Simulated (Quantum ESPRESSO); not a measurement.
# Band gap under strain: 2H-MoSTe monolayer

Runs of 2H-MoSTe monolayer, by PBE in Quantum ESPRESSO; each point is a run of its own. Spin–orbit coupling is left out.

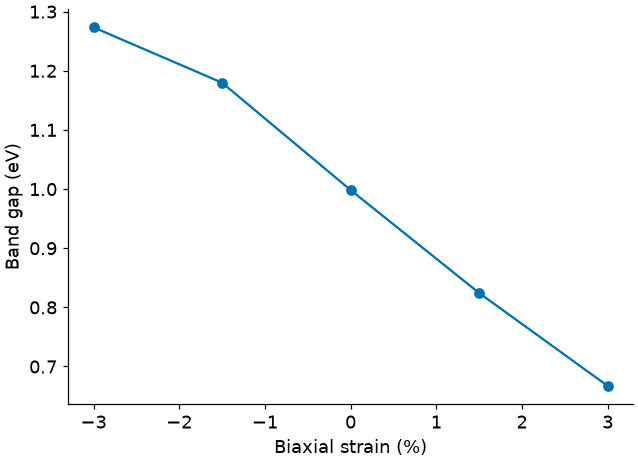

The gap is 1.00 eV in the starting cell, from which the strain counts, 1.27 eV at −3 % and 0.67 eV at +3 %. The gaps are taken between the mesh's k-points, so a finer mesh can make them a little smaller.

| Biaxial strain (%) | Band gap (eV) |
| --- | --- |
| −3 | 1.27 |
| −1.5 | 1.18 |
| 0 | 0.998 |
| 1.5 | 0.824 |
| 3 | 0.667 |

Values given without a source come from calculations.

Run time: 4.3 min on 2 MPI ranks of Arm Neoverse V2, shared host (Quantum ESPRESSO, whole script of 5 runs, PBE, TeMoS, k-mesh 12×12×1, cutoff 40 Ry).

[This study's Quantum ESPRESSO runs used version 7.5.]
